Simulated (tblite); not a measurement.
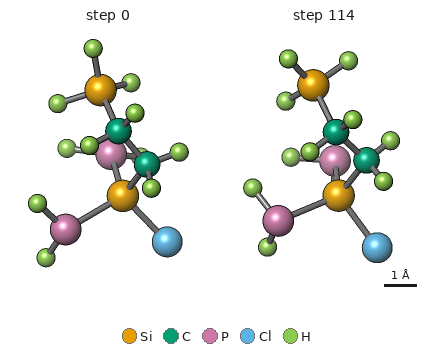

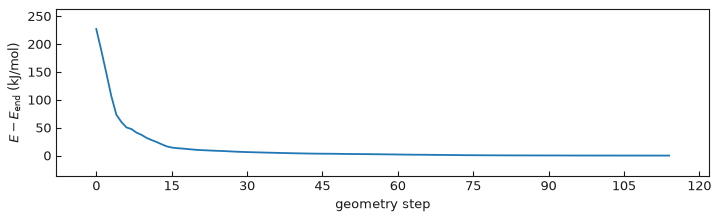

First and last geometry of a relaxation of C₂H₁₁ClP₂Si₂, with the history of the run. Style: ball-and-stick. Shown from a free direction.

Computed with GFN2-xTB geometry optimisation, gas phase (tblite 0.8.0). 

What do the curves and the structures tell?

Answer. It converged. The energy falls by 227.0 kJ/mol in 114 geometry steps. The largest move after the best rigid fit is that of an H atom, 1.47 Å. Largest moves by element: H 1.47 Å, P 0.48 Å, Cl 0.40 Å, Si 0.37 Å, C 0.22 Å. Among the contacts that change: P–Si 3.174 → 3.967 Å, P–Si 2.163 → 2.279 Å, H–P 1.449 → 1.387 Å, C–Si 1.844 → 1.902 Å. Bond angles that change, for instance: H–P–H 116.2° → 92.6°, H–P–H 115.6° → 92.2°, Si–P–H 116.2° → 94.5°. Among other motions, groups turn about C–Si by about 30°, C–Si by about 25°.

```tsv
step	E − E(0), kJ/mol
0	0.00
1	-38.40
2	-79.08
3	-120.45
4	-153.84
5	-166.74
6	-176.51
7	-179.46
8	-185.78
9	-189.85
10	-195.20
15	-212.59
21	-217.26
26	-219.19
32	-221.22
37	-222.37
43	-223.46
48	-223.87
54	-224.42
59	-224.95
65	-225.52
70	-225.95
76	-226.42
81	-226.61
87	-226.74
92	-226.81
98	-226.92
103	-226.95
109	-226.99
114	-227.01
```

Cost: the GFN2-xTB geometry optimisation behind this (18 atoms in its input) took 1.2 s of wall time on one thread of Arm Neoverse V2, with a peak memory of 0.18 GiB. The host was shared with other jobs, which can slow a run.
